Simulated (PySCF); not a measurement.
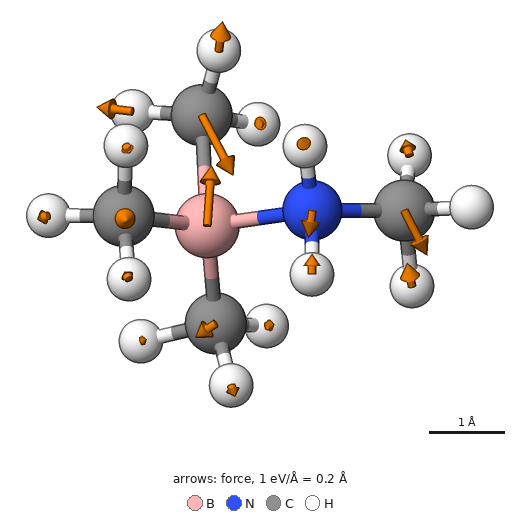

Starting geometry of C4H14BN with the computed forces as orange arrows. The picture is a ball-and-stick view, seen at a tilt.

The start comes from GFN2-xTB. Its atoms were then displaced at random by about 0.03 Å.

Level of theory: PBE0-D3(BJ)/def2-SVP geometry optimisation, gas phase (PySCF). 

> Is this structure relaxed? If not, where do the atoms go?

It isn't relaxed: the largest force vector, on a C atom, is 4.82 eV/Å. The final displacements follow the starting forces only in part (cosine between the two patterns 0.51). The atom that moves furthest after the best rigid fit is an H atom (0.13 Å). Largest moves by element: H 0.13 Å, B 0.10 Å, C 0.10 Å, N 0.04 Å. Near-neighbour distances that change, for instance: B–C 1.796 → 1.622 Å, B–C 1.547 → 1.622 Å, C–H 1.033 → 1.103 Å, C–H 1.167 → 1.096 Å. Among the angles between lasting bonds that change: H–N–H 114.3° → 105.8°, B–C–H 106.1° → 114.4°, C–B–C 119.3° → 112.8°. Over 8 geometry steps the energy falls by 0.870 eV.

Run time: the PBE0-D3(BJ)/def2-SVP geometry optimisation behind this (20 atoms in its input) took 1.7 min (wall time) on one thread of Intel Xeon Platinum 8259CL, with a peak memory of 0.64 GiB. The host was shared, so the time is rough.
